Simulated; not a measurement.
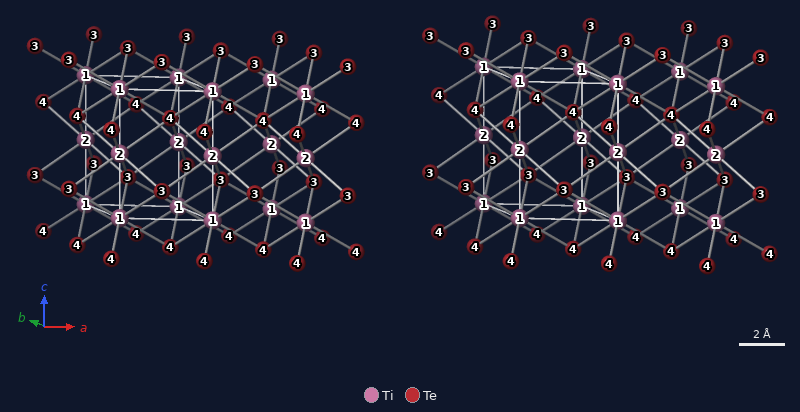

Two geometries of crystalline TiTe (built on the NiAs type), drawn at one scale. One is the start of a relaxation, the other its converged end. The picture is a ball-and-stick view of the cell of the calculation, repeated 2 × 1 × 1 with one cell outlined, seen slightly off an axis.

Method: DFT PBE, scalar-relativistic, plane waves, PAW. Settings: plane-wave cutoff 420 eV; k-point mesh 10 × 10 × 6; occupations gaussian; smearing width 0.05 eV; collinear spin; cell and atoms relaxed; force threshold 0.01 eV/Å; at most 60 steps.

Q: Which of the two is the end point?

A: The left one is the relaxed one. The energy falls by 128 meV per atom in 3 accepted moves (4 points after the start). All forces vanish by symmetry, so only the cell relaxes. Pressure: −8.29 GPa at the start and 0.00 GPa at the end. The SCF was repeated once at an unchanged geometry on a basis and grid sized afresh for the cell, which shifted the energy by 0.6 meV per atom at most. The atoms keep their places relative to the cell (all moves are under 0.005 Å). The drawn cell changes as follows: a = b 4.493 → 4.255 Å (−5.3 %), c 6.262 → 5.912 Å (−5.6 %); the volume changes by −15.4 %. Among the contacts that change: Ti1–Ti2 3.131 → 2.956 Å, Ti1–Te3 3.030 → 2.867 Å. The space group stays P6_3/mmc (No. 194).

Timing: the PBE cell relaxation behind this (4 atoms in its input) needed 87 s on 2 threads of Arm Neoverse V2, with a peak memory of 0.63 GiB. Command: `dft run input.yaml --threads 2 --pin off --max-ram 2662MiB --backend cpu --events-out ev --progress --plain --runs-dir out`. The host was shared with other jobs. The program was a development build.
